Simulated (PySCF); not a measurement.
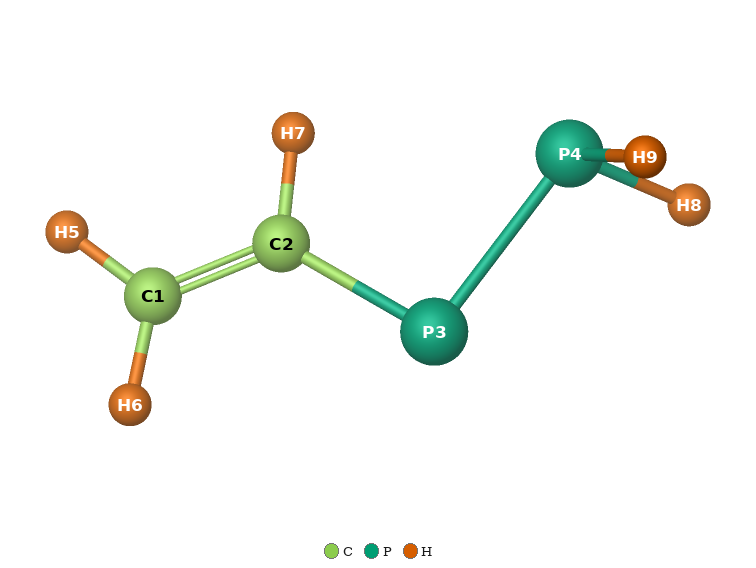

The species has charge −1 and is a spin singlet. The computed structure is the end point of a PBE0-D3(BJ)/def2-SVP optimisation. No frequency run is at hand to confirm it as a minimum. Method: B3LYP/pcJ-1 indirect spin-spin coupling, non-relativistic, gas phase (PySCF 2.14.0). Isotopes: 13C, 1H, 31P.

Give the spin–spin coupling constants of these pairs, with the number of bonds between them: P4/H9, C1/H7, C1/P3, P3/H9, P3/H8.

| pair | bonds apart | J (Hz) |
| --- | --- | --- |
| P4, H9 | 1 | 155.9 |
| C1, H7 | 2 | −1.5 |
| C1, P3 | 2 | 47.0 |
| P3, H9 | 2 | 27.2 |
| P3, H8 | 2 | 27.2 |

The B3LYP/pcJ-1 indirect spin-spin coupling run behind this (9 atoms in its input) took 42 s on one thread (processor not recorded).
